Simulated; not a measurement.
# Structural relaxation of random alloy of the polar orthorhombic (Pca2_1) HfO2 with Si on Hf sites line, x = 0.125 (96 atoms), part 4 of 4

How does random alloy of the polar orthorhombic (Pca2_1) HfO2 with Si on Hf sites line, x = 0.125 (96 atoms) relax, and what do bonds, charges and levels look like afterwards?

Kohn-Sham DFT, PBE, PAW (set soft_2), plane waves.

The cell: 28 Hf, 64 O and 4 Si. The host structure and its lattice constant were typed by rule, without a check against the phase diagram. Spin–orbit coupling is left out.

So far. Step 6 (K-mesh 2×3×3): Forces differ from those of the single point at the relaxed geometry by 0.067 meV/Å r.m.s. Step 7 (Coarser k-mesh (Γ alone)): Forces differ from those of the single point at the relaxed geometry by 11 meV/Å r.m.s.; the energy by +3.4 meV/atom, the pressure by +0.042 GPa and the gap by +0.043 eV.

**8. Functional HSE06**

HSE06 mixes in a quarter of exact exchange at short range, which counters self-interaction, at a higher cost.

This step: Kohn-Sham DFT, HSE06, PAW (set soft_2), plane waves.

The input, input.yaml:

```yaml
crystal:
  lattice:
    - [10.60713, 0.0606, 0.17694]
    - [0.05807, 10.06018, 0.03005]
    - [0.17056, 0.03023, 10.16325]
  atoms:
    [... the 96 atom lines of step 5 ...]
kpoints:
  mp_grid: { grid: [1, 1, 1] }
hamiltonian:
  xc: hse06
scf:
  occupations: { method: fermi_dirac, width: 0.025 }
output:
  forces: true
  stress: true
  populations: true
  dos:
    method: { smearing: { sigma: 0.08 } }
    de: 0.05
    projected: { site_lists: { Hf: [Hf], O: [O], Si: [Si] } }
  eigenvalues: true
```

Command:

```
dft run input.yaml --threads 5 --pin off --max-ram 76800MiB --backend cuda --events-out ev --progress --plain --runs-dir out
```

Numbers of over 12 decimals in the logs are rounded to 6 here.

The log of the run:

```text
Warning: output.stress: scf.convergence.dr2_threshold = 1e-7 eV (the SCF's general default) is looser than the 1.6e-9 eV advised for a printed stress (1e-10 eV for each atom of the cell: 96, of which 16 are counted). What an SCF threshold leaves in a stress goes as its square root, and in the free energy as the threshold itself, and one threshold admits the most on a small cell: [...]
Warning: output.stress: scf.exx.energy_threshold = 1e-6 eV is looser than the 1.6e-7 eV advised for a stress under a hybrid functional (1e-8 eV for each atom of the cell: 96, of which 16 are counted). Every SCF of the exchange loop can meet its threshold on dr2 while the loop round them stops early: [...]
exact exchange: scf.exx.singularity resolves to wigner_seitz, which cuts the screened interaction at the faces of the exchange supercell's Wigner-Seitz cell, so that each pair interacts once, at the shortest of its separations (the periodic images that this leaves out come, [...]
[...]
GPU FFT provider: cuFFT
GPU libraries: cuBLAS 13.8.2, cuFFT 12.4.0, cuSOLVER 12.3.4
Crystal: 96 atoms, lattice volume = 1084.168 Å³
Basis set: ecut = 420 eV, 21167 PW (Γ), exchange–correlation on 144×144×144 points (8 copies of the dense FFT grid, shifted against one another)
Bands: 677, of which v1, the nominal top of the filled ones, is band 564 counted from 1 (563 counted from 0)
Symmetry: 1 space group operations
[...]
k-points: 1
[...]
GPU buffer pool allocated for 373248 grid points (all kernels)
[...]
SCF iter   1: F=—  HF=-479216.483122 eV  |F-HF|=—  |Δ(HF+E_count)|=         —  Δρ=3.38e-3  dr2=1.16e-1  ethr=1.77e-3  ⟨swp⟩=6.0  Hψ=3393  notcnv=0  reapply=1
[...]
SCF iter   4: F=—  HF=-479216.504022 eV  |F-HF|=—  |Δ(HF+E_count)|=   3.21e-3  Δρ=4.90e-4  dr2=1.89e-3  ethr=5.60e-7  ⟨swp⟩=4.0  Hψ=1499  notcnv=0  defer=10
SCF iter   5: F=-479216.504504 eV  HF=-479216.504484 eV  |F-HF|=2.00e-5  |Δ(HF+E_count)|=   4.62e-4  Δρ=1.50e-4  dr2=1.61e-4  ethr=1.68e-7  ⟨swp⟩=5.0  Hψ=1479  notcnv=0  defer=2
SCF 1 stopped early in 5 iterations: F = -479216.504504 eV  dr2 = 1.61e-4
[...]
GPU FFT provider: cuFFT
GPU libraries: cuBLAS 13.8.2, cuFFT 12.4.0, cuSOLVER 12.3.4
[...]
GPU buffer pool allocated for 373248 grid points (all kernels)
[...]
Exchange kernel: α = 0.2500, screened, ω = 0.2079 Å⁻¹, Wigner–Seitz truncation, v(0) = 918.3273 eV·Å³, q-mesh 1×1×1, nearest image of the exchange supercell L = 10.06 Å, pair-density grid 54×50×50, without the augmentation charges, whose exchange is taken in its separable form (sized by the pseudopotential files, [...]
Frozen-core exchange: fock
SCF iter   1: F=—  HF=-479223.293349 eV  |F-HF|=—  |Δ(HF+E_count)|=         —  Δρ=1.09e-2  dr2=1.48e0  ethr=1.42e-7  ⟨swp⟩=7.0  Hψ=4389  notcnv=0  reapply=1
[...]
SCF iter   7: F=—  HF=-479222.171988 eV  |F-HF|=—  |Δ(HF+E_count)|=   6.22e-3  Δρ=2.08e-4  dr2=5.13e-4  ethr=1.81e-8  ⟨swp⟩=5.0  Hψ=2434  notcnv=0
SCF iter   8: F=-479222.171810 eV  HF=-479222.171834 eV  |F-HF|=2.43e-5  |Δ(HF+E_count)|=   1.54e-4  Δρ=4.17e-5  dr2=3.48e-5  ethr=1.81e-8  ⟨swp⟩=4.0  Hψ=1651  notcnv=0
SCF 2 stopped early in 8 iterations: F = -479222.171810 eV  dr2 = 3.48e-5
  Residual-converged pass: ⟨swp⟩=4.0  Hψ=1962  notcnv=0  max |occ|·‖R‖ = 5.9e-6 eV (tolerance 6.7e-6 eV)  dr2=3.55e-5  dr2_onsite=1.83e-6  max |Δocc| = 0.0e0
[...]
hybrid outer 1: dexx = +5.713e-1 eV, tail = 1.44e-2 eV
GPU FFT provider: cuFFT
GPU libraries: cuBLAS 13.8.2, cuFFT 12.4.0, cuSOLVER 12.3.4
GPU buffer pool allocated for 373248 grid points (all kernels)
[...]
Frozen-core exchange: fock
SCF iter   1: F=—  HF=-479222.144073 eV  |F-HF|=—  |Δ(HF+E_count)|=         —  Δρ=1.27e-4  dr2=1.06e-4  ethr=6.39e-6  ⟨swp⟩=9.0  Hψ=1387  notcnv=0
[...]
SCF iter   5: F=-479222.144208 eV  HF=-479222.144208 eV  |F-HF|=9.08e-9  |Δ(HF+E_count)|=   1.73e-7  Δρ=6.16e-6  dr2=1.41e-7  ethr=9.43e-11  ⟨swp⟩=5.0  Hψ=1673  notcnv=0  defer=1
SCF 3 stopped early in 5 iterations: F = -479222.144208 eV  dr2 = 1.41e-7
[...]
hybrid outer 2: dexx = +6.223e-5 eV, tail = 1.90e-6 eV, Δε = 9.56e-3 eV (about 2.70e-4 eV left of the loop's levels), ΔF = 7.70e-3 eV/Å (tail 2.57e-3)
GPU FFT provider: cuFFT
GPU libraries: cuBLAS 13.8.2, cuFFT 12.4.0, cuSOLVER 12.3.4
GPU buffer pool allocated for 373248 grid points (all kernels)
[...]
Frozen-core exchange: fock
SCF iter   1: F=—  HF=-479222.144201 eV  |F-HF|=—  |Δ(HF+E_count)|=         —  Δρ=5.03e-6  dr2=1.78e-7  ethr=8.43e-10  ⟨swp⟩=20.0  Hψ=2609  notcnv=1  reapply=1
[...]
SCF iter   3: F=-479222.144201 eV  HF=-479222.144201 eV  |F-HF|=4.95e-9  |Δ(HF+E_count)|=   3.85e-8  Δρ=8.67e-7  dr2=5.87e-9  ethr=7.76e-12 (applied; sched 1.00e-12)  ⟨swp⟩=9.0  Hψ=1311  notcnv=0
SCF 4 converged in 3 iterations: F = -479222.144201 eV  dr2 = 5.87e-9
[...]
hybrid SCF converged: 3 outer / 16 inner (+5 warm-up), last move |dexx| = 4.69e-8 eV, tail = 1.80e-8 eV
Stability not checked: this state was not tested for a lower state beside it, because the functional holds exact exchange (a hybrid, or Hartree-Fock), whose exchange loop this test does not read (fock_operator; see scf.lower_state_search)
Free energy (F): -479222.144201 eV
Frozen-core exchange: fock
[...]
Internal energy: -479222.144201 eV  (E = F + TS)
E sigma→0 (E₀):  -479222.144201 eV
Fermi energy:    15.321654 eV
[...]
Σ components = -479222.144201   (vs F -479222.144201, Δ=-5.82e-11)
--- Forces (eV/Å), atoms counted from 1 ---
  atom   1  Hf    -0.01148334    -0.09692683     0.11731676
  atom   2  Hf    -0.07876118     0.06215108     0.01526432
  atom   3  Hf     0.04252635     0.00527400    -0.07422901
  atom   4  Hf     0.00820052     0.02041181     0.05801771
[...]
atom  96  O      0.03440398     0.04998997     0.08913885
  max |Σ_I F_I| component: 3.32e-5 eV/Å
--- Stress (GPa, compression-positive) ---
       -5.699010       0.038267       0.111107
        0.038267      -6.088292       0.008155
        0.111107       0.008152      -5.986916
  P = ⅓ Tr σ = -5.9247 GPa (-59.247 kbar)
--- Band table (eV) ---
[...]
--- Löwdin populations: 96 sites ---
  site symbol       q [e]
     0     Hf     24.3549
     1     Hf     24.3929
     2     Hf     24.4392
[...]
95      O      6.7422
  spilling = 0.003427 (of n_electrons = 1128.000000)
```

Wall time 58 s (1 × NVIDIA H100 80GB HBM3 with 5 threads of AMD EPYC 7R13 (Zen 3), shared host); peak memory 5 GiB; 3.5 min of CPU time.

That memory is the host's; the program planned up to 5.5 GiB on the GPU.

The program notes that the exchange threshold is loose for the stress and the SCF threshold is loose for the stress.

Geometry and reference: those of the coarser k-mesh.

Forces differ from the reference by 95 meV/Å r.m.s.; the pressure by -6.0 GPa and the gap by +1.7 eV.

Numbers from this run:

| Property | Result |
| --- | --- |
| free energy | -479222.1442 eV |
| free energy per atom | -4991.8973 eV/atom |
| SCF cycles | 21 |
| pressure | -5.925 GPa |
| r.m.s. force component | 0.09888 eV/Å |
| longest force | 0.3956 eV/Å |
| Fermi energy | 15.32 eV |
| gap (highest filled to lowest empty level) | 5.997 eV |
| spilling of the projection | 0.003427 |

Length of the force by element and coordination:

```csv
element,coordination,atoms,mean length of the force (eV/Å),spread,least,most
Hf,all,28,0.115,0.0468,0.0462,0.197
Hf,7,20,0.120,0.0467,0.0542,0.197
Hf,8,8,0.102,0.0444,0.0462,0.169
O,all,64,0.156,0.114,0.0136,0.396
O,3,36,0.180,0.122,0.037,0.396
O,4,28,0.124,0.0927,0.0136,0.350
Si,all,4,0.0484,0.0073,0.0408,0.0562
```

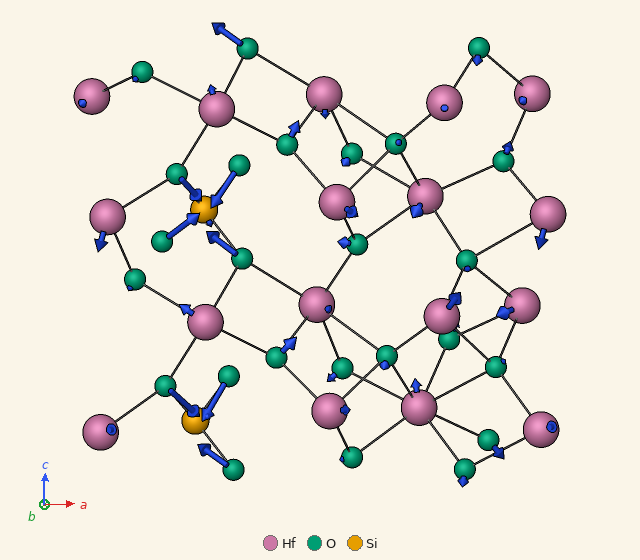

Forces as arrows; the longest in the cell is 0.396 eV/Å. Drawn is a slice 4 Å thick, seen along the normal of the ac plane.

Löwdin charges by element and coordination (they lack the spilled electrons, 0.040 e an atom on average):

```csv
element,coordination,atoms,mean charge (e),spread,least,most
Hf,all,28,1.60,0.0341,1.55,1.66
Hf,7,20,1.60,0.0309,1.55,1.66
Hf,8,8,1.63,0.0322,1.56,1.66
O,all,64,-0.748,0.0313,-0.817,-0.706
O,3,36,-0.745,0.0366,-0.817,-0.706
O,4,28,-0.750,0.0223,-0.800,-0.723
Si,all,4,1.70,0.0033,1.69,1.70
```

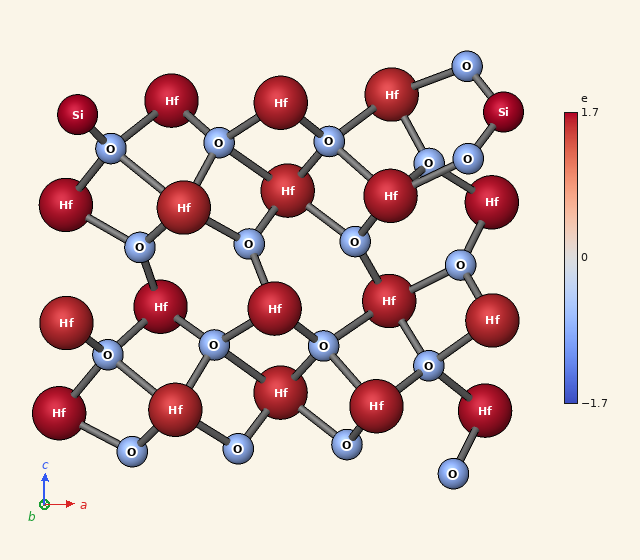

Atoms coloured by Löwdin charge. Drawn is a slice 4 Å thick, seen along the normal of the ac plane.

Density of states as counts of states in windows of 1 eV (from the Fermi level), total and the larger projections:

```csv
from (eV),to (eV),total,O p,Hf d
-14,-11,0.0,0.0,0.0
-11,-10,3.7,2.4,0.3
-10,-9,4.3,2.8,0.3
-9,-8,30.6,21.9,4.9
-8,-7,65.8,48.8,12.8
-7,-6,64.8,50.9,9.8
-6,-5,72.3,61.4,7.3
-5,-4,74.5,66.4,5.6
-4,-3,66.9,62.7,2.6
-3,-2,1.1,1.1,0.0
-2,2,0.0,0.0,0.0
2,3,1.4,0.1,1.2
3,4,39.5,3.4,32.9
4,5,63.3,6.2,51.7
```

Between -26 and -14 eV lie 520 more states.

The stored curve holds about 904 of the 1128 electrons; the rest, give or take the few that broadening carries across the Fermi level, lie in deeper levels below its range.

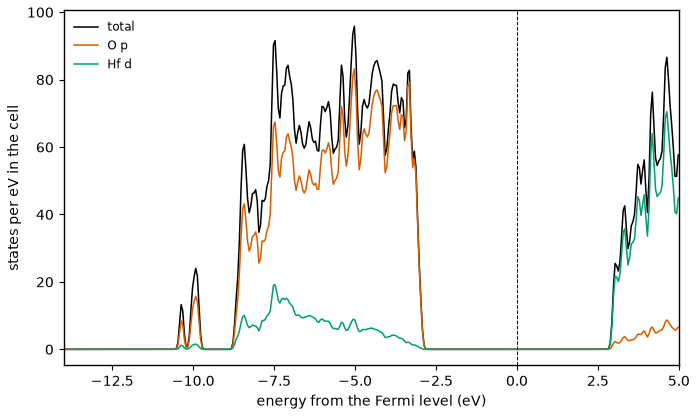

Total and projected density of states, with the broadening of the input.

The levels nearest the highest filled one (over half full), pooled over k-points and spins:

```csv
level less the highest filled one (eV),occupation
-0.200,2
-0.172,2
-0.153,2
-0.120,2
-0.0825,2
0,2
6.00,0
6.06,0
6.15,0
6.24,0
6.28,0
6.33,0
```

**9. Functional r2SCAN (500 eV)**

The meta-GGA r2SCAN uses the kinetic energy density as well as the density and its gradient. Besides, the cutoff goes from 420 to 500 eV.

This step: Kohn-Sham DFT, r2SCAN, PAW (set soft_2), plane waves.

input.yaml: that of step 8 with these lines changed.

```diff
@@ -8,5 +8,5 @@
 kpoints:
-  mp_grid: { grid: [1, 1, 1] }
+  mp_grid: { grid: [2, 2, 2] }
 hamiltonian:
-  xc: hse06
+  xc: r2scan
 scf:
```

The log of the run:

```text
[...]
GPU FFT provider: cuFFT
GPU libraries: cuBLAS 13.8.2, cuFFT 12.4.0, cuSOLVER 12.3.4
Crystal: 96 atoms, lattice volume = 1084.168 Å³
Basis set: ecut = 500 eV, 27523 PW (Γ), exchange–correlation on 320×300×300 points (64 copies of the dense FFT grid, shifted against one another)
Bands: 677, of which v1, the nominal top of the filled ones, is band 564 counted from 1 (563 counted from 0)
Symmetry: 1 space group operations
[...]
k-points: 8
[...]
GPU buffer pool allocated for 450000 grid points (all kernels)
[...]
SCF iter   1: F=—  HF=-479652.341105 eV  |F-HF|=—  |Δ(HF+E_count)|=         —  Δρ=1.10e-2  dr2=1.19e0  dr2_τ=6.71e0  ethr=1.77e-3  ⟨swp⟩=6.0  Hψ=19169  notcnv=0  defer=624
[...]
SCF iter   9: F=—  HF=-479653.958796 eV  |F-HF|=—  |Δ(HF+E_count)|=   2.50e-7  Δρ=5.23e-6  dr2=2.42e-7  dr2_τ=2.03e-8  ethr=8.67e-11  ⟨swp⟩=2.0  Hψ=9078  notcnv=0  defer=850
SCF iter  10: F=-479653.958796 eV  HF=-479653.958796 eV  |F-HF|=8.96e-9  |Δ(HF+E_count)|=   4.00e-8  Δρ=1.49e-6  dr2=2.46e-8  dr2_τ=5.11e-9  ethr=8.87e-12  ⟨swp⟩=10.5  Hψ=24291  notcnv=0
SCF 1 converged in 10 iterations: F = -479653.958796 eV  dr2 = 2.46e-8
[...]
SCF converged after 10 iterations
Free energy (F): -479653.958796 eV
[...]
Internal energy: -479653.958796 eV  (E = F + TS)
E sigma→0 (E₀):  -479653.958796 eV
Fermi energy:    15.446857 eV
[...]
Σ components = -479653.958796   (vs F -479653.958796, Δ=0.00e0)
--- Forces (eV/Å), atoms counted from 1 ---
  atom   1  Hf    -0.01497630    -0.05181053     0.07291796
  atom   2  Hf    -0.05798978     0.04164829     0.00397963
  atom   3  Hf    -0.00472083     0.01771992    -0.03247497
  atom   4  Hf     0.02210622     0.03245932     0.02194628
[...]
atom  96  O      0.04159096     0.03233514     0.05880754
  max |Σ_I F_I| component: 4.76e-5 eV/Å
--- Stress (GPa, compression-positive) ---
       -5.684593       0.005369       0.059930
        0.005369      -6.001353       0.010961
        0.059930       0.010963      -5.945933
  P = ⅓ Tr σ = -5.8773 GPa (-58.773 kbar)
--- Band table (eV; the first three rows and the last of 8) ---
[...]
--- Löwdin populations: 96 sites ---
  site symbol       q [e]
     0     Hf     24.4169
     1     Hf     24.4504
     2     Hf     24.4928
[...]
95      O      6.7172
  spilling = 0.003219 (of n_electrons = 1128.000000)
```

The job ended after 12 s (1 × NVIDIA H100 80GB HBM3 with 5 threads; peak memory 3 GiB; 28 s of CPU time).

That memory is the host's; the program planned up to 21.7 GiB on the GPU.

Geometry and reference: those of the single point at the relaxed geometry.

Forces differ from those of the single point at the relaxed geometry by 75 meV/Å r.m.s.; the pressure by -5.9 GPa and the gap by +0.48 eV.

**10. Functional PBEsol**

PBEsol restores the gradient expansion of exchange for slowly varying densities and usually gives shorter bonds in solids than PBE.

This step: Kohn-Sham DFT, PBEsol, PAW (set soft_2), plane waves.

input.yaml: that of step 9 with these lines changed.

```diff
@@ -10,3 +10,3 @@
 hamiltonian:
-  xc: r2scan
+  xc: pbesol
 scf:
```

The log of the run:

```text
[...]
GPU FFT provider: cuFFT
GPU libraries: cuBLAS 13.8.2, cuFFT 12.4.0, cuSOLVER 12.3.4
Crystal: 96 atoms, lattice volume = 1084.168 Å³
Basis set: ecut = 420 eV, 21167 PW (Γ), exchange–correlation on 144×144×144 points (8 copies of the dense FFT grid, shifted against one another)
Bands: 677, of which v1, the nominal top of the filled ones, is band 564 counted from 1 (563 counted from 0)
Symmetry: 1 space group operations
[...]
k-points: 8
[...]
GPU buffer pool allocated for 373248 grid points (all kernels)
[...]
SCF iter   1: F=—  HF=-475288.798462 eV  |F-HF|=—  |Δ(HF+E_count)|=         —  Δρ=1.79e-2  dr2=2.92e0  ethr=1.77e-3  ⟨swp⟩=6.0  Hψ=18990  notcnv=0  defer=626
[...]
SCF iter   9: F=—  HF=-475288.082138 eV  |F-HF|=—  |Δ(HF+E_count)|=   4.09e-7  Δρ=6.84e-6  dr2=4.18e-7  ethr=8.87e-12  ⟨swp⟩=11.0  Hψ=26592  notcnv=0
SCF iter  10: F=-475288.082138 eV  HF=-475288.082138 eV  |F-HF|=1.46e-9  |Δ(HF+E_count)|=   1.45e-7  Δρ=1.69e-6  dr2=2.95e-8  ethr=8.87e-12  ⟨swp⟩=3.0  Hψ=19825  notcnv=0
SCF 1 converged in 10 iterations: F = -475288.082138 eV  dr2 = 2.95e-8
[...]
SCF converged after 10 iterations
Free energy (F): -475288.082138 eV
[...]
Internal energy: -475288.082138 eV  (E = F + TS)
E sigma→0 (E₀):  -475288.082138 eV
Fermi energy:    15.386406 eV
[...]
Σ components = -475288.082138   (vs F -475288.082138, Δ=0.00e0)
--- Forces (eV/Å), atoms counted from 1 ---
  atom   1  Hf    -0.01380747    -0.01942476     0.03623055
  atom   2  Hf    -0.05626980    -0.02121239    -0.00564262
  atom   3  Hf     0.01872663     0.04527153    -0.00426227
  atom   4  Hf     0.00292749     0.03780990     0.00007767
[...]
atom  96  O     -0.00037114     0.02588209     0.01492410
  max |Σ_I F_I| component: 3.39e-5 eV/Å
--- Stress (GPa, compression-positive) ---
       -7.079369       0.038304       0.105499
        0.038304      -7.071585      -0.015719
        0.105499      -0.015719      -7.148060
  P = ⅓ Tr σ = -7.0997 GPa (-70.997 kbar)
--- Band table (eV; the first three rows and the last of 8) ---
[...]
--- Löwdin populations: 96 sites ---
  site symbol       q [e]
     0     Hf     24.5483
     1     Hf     24.5795
     2     Hf     24.6195
[...]
95      O      6.6534
  spilling = 0.003201 (of n_electrons = 1128.000000)
```

Elapsed: 12 s, on 1 × NVIDIA H100 80GB HBM3 with 5 threads; peak memory 2.6 GiB; 27 s of CPU time.

That memory is the host's; the program planned up to 19.8 GiB on the GPU.

Geometry and reference: those of the single point at the relaxed geometry.

Forces differ from those of the single point at the relaxed geometry by 40 meV/Å r.m.s.; the pressure by -7.1 GPa and the gap by -0.092 eV.

**11. What each setting buys**

Each row is set against the single point at the relaxed geometry (Kohn-Sham DFT, PBE, PAW (set soft_2), plane waves; r.m.s. force component 0.00339 eV/Å). Energies are set beside the reference only for runs with its functional, potentials and electron count. Times are for 1 × NVIDIA H100 80GB HBM3 with 5 threads of AMD EPYC 7R13 (Zen 3), shared host. The reference's time includes grids, which some other runs skip.

```csv
run,"Δ force, r.m.s. (meV/Å)",Δ energy (meV/atom),Δ pressure (GPa),Δ gap (eV),cycles,time,host memory (GiB),planned on the GPU (GiB)
reference,-,-,-,-,9,8.8 s,2.6,20
k-mesh 2×3×3,0.067,-0.0199,-4.0e-4,0.0029,9,11 s,2.6,30
coarser k-mesh (Γ alone),10.9,3.35,0.0416,0.0435,9,3.9 s,1.2,4.5
functional r2SCAN (500 eV),75.1,-,-5.89,0.479,10,12 s,3.0,22
functional PBEsol,39.8,-,-7.11,-0.0921,10,12 s,2.6,20
```

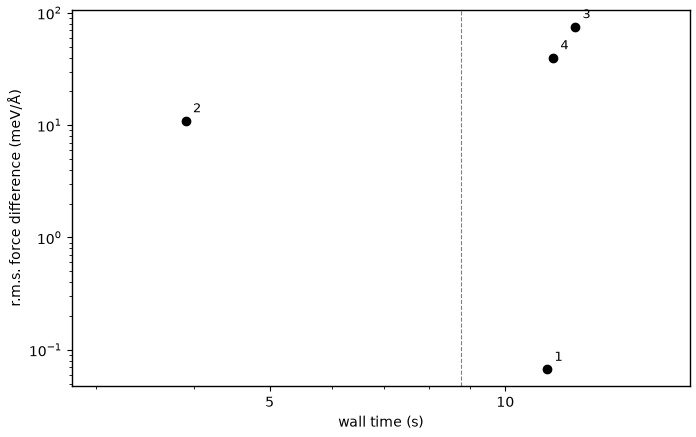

Force difference from the reference against wall time; the dashed line marks the reference's time. Points: 1 k-mesh 2×3×3; 2 coarser k-mesh (Γ alone); 3 functional r2SCAN (500 eV); 4 functional PBEsol.

**12. Summary of results**

| Item | Value |
| --- | --- |
| energy change in the relaxation | -163.7 meV/atom |
| r.m.s. displacement | 0.508 Å |
| largest displacement | 1.1 Å |
| free energy per atom | -4991.8407 eV/atom |
| density | 9.395 g/cm³ |
| pressure | 0.008015 GPa |
| r.m.s. force component | 0.00339 eV/Å |
| gap (highest filled to lowest empty level) | 4.295 eV |
| wall time of the 8 DFT runs | 3.4 min |

**Reading.** Relaxation lowers the energy by 164 meV/atom and moves atoms by 0.51 Å r.m.s.; the r.m.s. force component goes from 0.84 to 0.0034 eV/Å. Displacements are taken in the final cell, so they leave out its strain. By the final cutoffs 13 of 204 bonded pairs parted and 29 joined. The cell grew by 2.9 % in volume. From the first step to the last the energy fell by 15.716 eV, across changes of basis, and the largest move was 1.10 Å (O43). The O-Si bonds change most in mean length: from 2.050 Å (spread 0.028) to 1.681 Å (spread 0.012), and their number from 8 to 16. By these cutoffs 71 % of Hf atoms have 7, 56 % of O atoms have 3 and all Si atoms have 4 bonded neighbours. Between filled and empty levels lie 4.30 eV (on the run's k-points); a semilocal functional tends to put such gaps too low.

Among the changes of functional, dispersion, potentials or spin set against this reference, functional r2SCAN (500 eV) moves the forces most, by 75 meV/Å r.m.s.

[Logs are printed without paths, hosts, clocks, repeated set-up lines and the standing remarks that a program may print on its own settings, such as how far it seeks lower states.]

[Hosts, paths, dates, database ids (printed as entryN), source tags and the programs' standing remarks are cut or masked in the printed files.]
